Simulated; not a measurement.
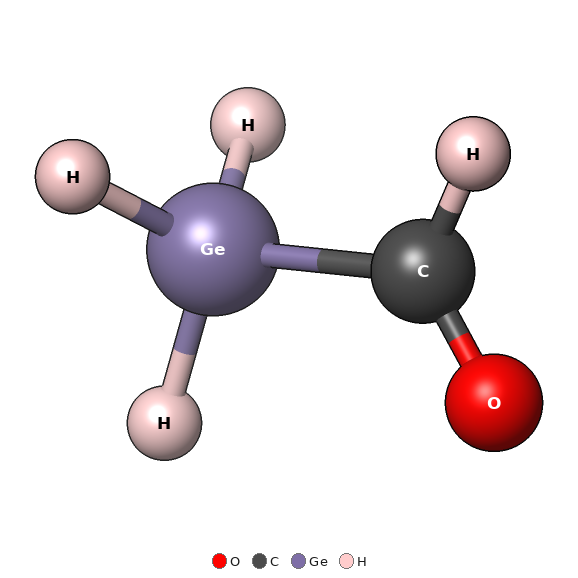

Computed geometry: PBE0-D4/def2-TZVP optimisation. No frequency run is at hand to confirm it as a minimum. Level of theory: RKS PBE0-D4/def2-TZVP.

What is the dispersion correction?

Answer. −8.2 kJ/mol.

Estimate the dipole moment.

Answer. 2.07 D.

Cost: the PBE0-D4/def2-TZVP run behind this (7 atoms in its input) needed 13 s on 2 threads of Arm Neoverse V2. The host was shared, and the program was a development build.
